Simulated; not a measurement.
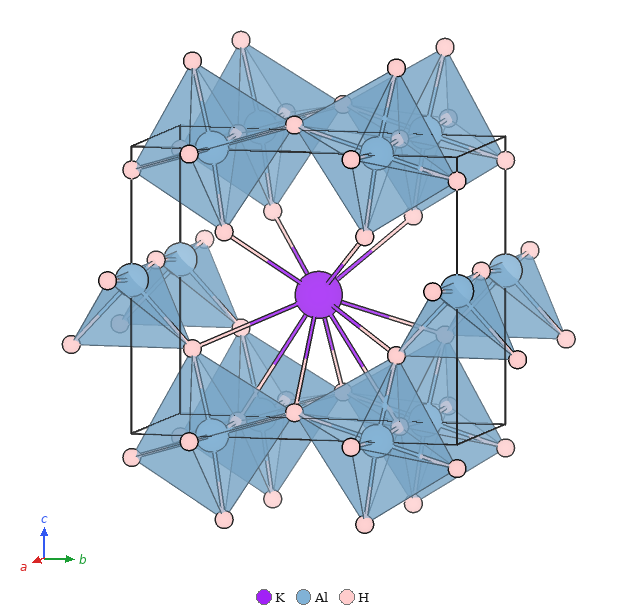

We look at a polyhedral model of the crystal slightly off an axis. The conventional unit cell is drawn as a box. A few atoms beyond the faces are included.

KAl3H9, space group Pmm2 (No. 25), a = 3.565 Å, b = 6.764 Å, c = 5.799 Å, α = 90.00°, β = 90.00°, γ = 90.00°. Starting structure: a structure type filled with these elements by a generator (whether the compound takes this form wasn't checked). Earlier steps of the study may have refined or changed the cell and positions. The program was used for an electronic-structure calculation on it.

This one geometry was computed with an electronic-structure code (DFT, plane waves, PAW) at three levels of theory: r2SCAN, PBE and LDA.

> Which level gives the highest pressure at this volume, and what does that say about its equilibrium volume?

Highest: PBE (0.0 GPa), which points to the largest equilibrium volume. Lowest, with the smallest volume: LDA (-2.5 GPa). Levels within 0.5 GPa of each other can't be told apart.

> How does the band gap change with the level of theory?

All levels give a metal.

> Collect the results in a table.

| level | cutoff (eV) | k-mesh of the run's cell | gap (eV) | pressure (GPa) |
| --- | --- | --- | --- | --- |
| r2SCAN | 500 | 10×6×8 | metal | -1.5 |
| PBE | 420 | 10×6×8 | metal | 0.0 |
| LDA | 420 | 10×6×8 | metal | -2.5 |

Gaps are taken on the k-mesh, the band path or extra points of each run.

Wall-clock times with 13 atoms in the input: PBE single point, 3.4 min; LDA single point, 3.7 min; r2SCAN single point, 7.6 min. They ran on one thread of Arm Neoverse V2. Launch command: `dft run input.yaml --threads 1 --pin off --max-ram 2560MiB --backend cpu --events-out ev --progress --plain --runs-dir out`. This isn't a like-for-like benchmark. The hosts were shared, and the program was a development build.
